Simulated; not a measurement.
**Run report: YSe, single-point calculation**

YSe (Fm-3m, 2 atoms in the cell), computed with DFT, PBE, norm-conserving pseudopotentials, the program's default files, scalar-relativistic, no spin polarisation.

It belongs to a series of runs on one base structure; here: reactant 2, norm-conserving files.

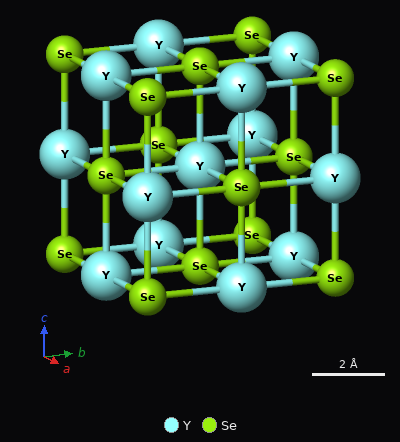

**Figure 1.** The input geometry (ball-and-stick view of the cell 4 times as large as that of the calculation, set on its symmetry axes, seen slightly off an axis).

**The input**
```yaml
crystal:
  lattice:
    - [0.0, 2.8850700237, 2.8850700237]
    - [2.8850700237, 0.0, 2.8850700237]
    - [2.8850700237, 2.8850700237, 0.0]
  atoms:
    - { symbol: "Y", position: [0.5, 0.5, 0.5] }
    - { symbol: Se, position: [0.0, 0.0, 0.0] }
kpoints:
  mp_grid: { grid: [9, 9, 9] }
scf:
  occupations: { method: fermi_dirac, width: 0.02 }
hamiltonian:
  xc: pbe
  pseudopotentials: { kind: nc }
output:
  forces: true
  stress: true
  eigenvalues: true
```

Run on 2 threads of AMD EPYC (Zen 5), 96 GiB of memory available, shared host.

Launch command:
```bash
dft run input.yaml --threads 2 --pin off --max-ram 5120MiB --backend cpu --events-out ev --progress --plain --runs-dir out
```

**What the program printed**
```
Engine: dft, x86_64-unknown-linux-gnu
Pseudopotentials: kind: nc
Pseudopotential: Y, nc, valence charge 11, recommended cutoff 979.609905 eV (normal), Y.nc.paw
Pseudopotential: Se, nc, valence charge 16, recommended cutoff 1170.089609 eV (normal), Se.nc.paw
Functional definition: PBE
  parameter kappa = 0.804
  parameter beta = 0.06672455060314922
  exchange = pbe_x(kappa = kappa, mu = beta*pi^2/3)
  correlation = pbe_c(beta = beta)
Crystal: 2 atoms, lattice volume = 48.029 Å³
Basis set: ecut = 1170.089609 eV, 4381 PW (Γ), exchange–correlation on 96×96×96 points (8 copies of the dense FFT grid, shifted against one another)
Bands: 18, of which v1, the nominal top of the filled ones, is band 14 counted from 1 (13 counted from 0)
Symmetry: 48 space group operations
Space group: Fm-3m (ITA 225), of the structure as read, at distance tolerance 3.6e-5 Å
k-points: 35 of 729
Non-local potential: Y, projectors of the file, l = 0: 2, l = 1: 2, l = 2: 2
Non-local potential: Se, projectors of the file, l = 0: 2, l = 1: 2, l = 2: 2
Initial density: superposition of atomic densities (chi_scale 0.1, normalization cell, long waves kept (reshape's long-wave potential 0.00 eV rms))
Initial wavefunctions: pseudopotential atomic-orbital guess
Functional: x = pbe(κ = 0.804, μ = 0.2195149727645171), c = pbe(β = 0.06672455060314922)
SCF iter   1: F=—  HF=-4413.571469 eV  |F-HF|=—  |Δ(HF+E_count)|=         —  Δρ=6.20e-2  dr2=2.98e0  ethr=3.10e-3  ⟨swp⟩=7.1  Hψ=3517  notcnv=0
preconditioner: auto → none  [insulator: Δε(μ)=0.124 eV  Ē_g=7.698 eV  σ=0.020 eV  W_gap=0.91  n_scr=14 (ndim 8)  ℏωp=16.1 eV  f_vac=0.000  D(μ)=0.38/eV (n_scr^D=0)  ε∞_Penn≈5.4]
SCF iter   2: F=—  HF=-4412.588446 eV  |F-HF|=—  |Δ(HF+E_count)|=   9.83e-1  Δρ=1.99e-2  dr2=3.18e-1  ethr=3.10e-3  ⟨swp⟩=3.9  Hψ=1734  notcnv=0  defer=10
SCF iter   3: F=—  HF=-4412.492116 eV  |F-HF|=—  |Δ(HF+E_count)|=   9.63e-2  Δρ=8.80e-3  dr2=2.18e-2  ethr=1.18e-3  ⟨swp⟩=3.1  Hψ=1127  notcnv=0  defer=10
SCF iter   4: F=—  HF=-4412.491014 eV  |F-HF|=—  |Δ(HF+E_count)|=   1.10e-3  Δρ=1.41e-3  dr2=1.66e-3  ethr=8.08e-5  ⟨swp⟩=4.0  Hψ=1386  notcnv=0  defer=10
SCF iter   5: F=—  HF=-4412.490427 eV  |F-HF|=—  |Δ(HF+E_count)|=   5.87e-4  Δρ=2.37e-4  dr2=1.03e-5  ethr=6.15e-6  ⟨swp⟩=3.0  Hψ=1104  notcnv=0  defer=10
SCF iter   6: F=—  HF=-4412.490315 eV  |F-HF|=—  |Δ(HF+E_count)|=   1.11e-4  Δρ=4.25e-5  dr2=4.13e-7  ethr=3.80e-8  ⟨swp⟩=2.1  Hψ=945  notcnv=0  defer=10
SCF iter   7: F=-4412.490315 eV  HF=-4412.490315 eV  |F-HF|=4.67e-10  |Δ(HF+E_count)|=   2.97e-7  Δρ=6.44e-6  dr2=1.37e-8  ethr=3.70e-10  ⟨swp⟩=10.3  Hψ=3638  notcnv=0
SCF 1 converged in 7 iterations: F = -4412.490315 eV  dr2 = 1.37e-8
SCF converged after 7 iterations
Free energy (F): -4412.490315 eV
Harris-Foulkes:  -4412.490315 eV  (|F-HF|=4.67e-10)
Internal energy: -4412.487817 eV  (E = F + TS)
E sigma→0 (E₀):  -4412.489066 eV
Entropy (-TS):   -0.002498 eV (-1.249 meV/atom)
Fermi energy:    13.017758 eV
--- Per-component energies (eV) ---
  E_band       = -429.155451
  E_kinetic    = 2449.992742
  E_local      = -3418.712228  (includes V_loc(G=0)·N_el)
  E_nonlocal   = -1057.943526
  E_hartree    = 1127.403922
  E_xc         = -877.834416
  E_vxc        = -657.301087  (∫ρ·V_xc dr)
  E_ewald      = -2635.394310
  E_smearing   = -0.002498  (= −TS)
  E_closure    = 0.000000  (closes the sum)
  Σ components = -4412.490315   (vs F -4412.490315, Δ=0.00e0)
--- Forces (eV/Å), atoms counted from 1 ---
  atom   1  Y      0.00000000     0.00000000     0.00000000
  atom   2  Se    -0.00000000    -0.00000000    -0.00000000
  max |Σ_I F_I| component: 1.58e-29 eV/Å
--- Stress (GPa, compression-positive) ---
       -0.032605      -0.000000      -0.000000
        0.000000      -0.032605       0.000000
        0.000000      -0.000000      -0.032605
  P = ⅓ Tr σ = -0.0326 GPa (-0.326 kbar)
--- Band table (eV; the first three rows and the last of 35) ---
  k-point 0: bands = ["-36.1119", "-36.1119", "-36.0951", "-36.0951", "-36.0951", "-30.7225", "-10.6867", "-10.6867", "-10.6867", "-2.1167", "9.9564", "9.9564", "9.9564", "12.8098", "12.8098", "12.8098", "13.5601", "13.5601"]
  k-point 1: bands = ["-36.1119", "-36.1119", "-36.0951", "-36.0951", "-36.0951", "-30.7208", "-10.7186", "-10.6886", "-10.6886", "-2.0107", "9.2136", "9.6144", "9.6144", "12.9227", "13.0275", "13.0275", "14.0951", "14.0951"]
  k-point 2: bands = ["-36.1119", "-36.1119", "-36.0951", "-36.0951", "-36.0951", "-30.7165", "-10.7975", "-10.6934", "-10.6934", "-1.7322", "7.9578", "8.9919", "8.9919", "13.1156", "13.5703", "13.5703", "15.3587", "15.3587"]
  k-point 34: bands = ["-36.1123", "-36.1118", "-36.0951", "-36.0950", "-36.0948", "-30.7029", "-10.8373", "-10.8042", "-10.7638", "-1.3448", "7.5669", "8.0757", "8.1120", "13.4018", "14.2434", "15.2868", "15.9958", "16.0429"]
```

**Results in brief**

- outcome: converged
- space group (tolerance 0.01 Å): Fm-3m (225)
- electrons treated: 27
- free energy: −4412.4903 eV
- Fermi energy: 13.018 eV
- pressure: −0.03 GPa
- largest force (length of the vector): under 0.001 eV/Å
- wall time: 1.2 s (CPU time 2.2 s)
- peak memory: 0.43 GiB
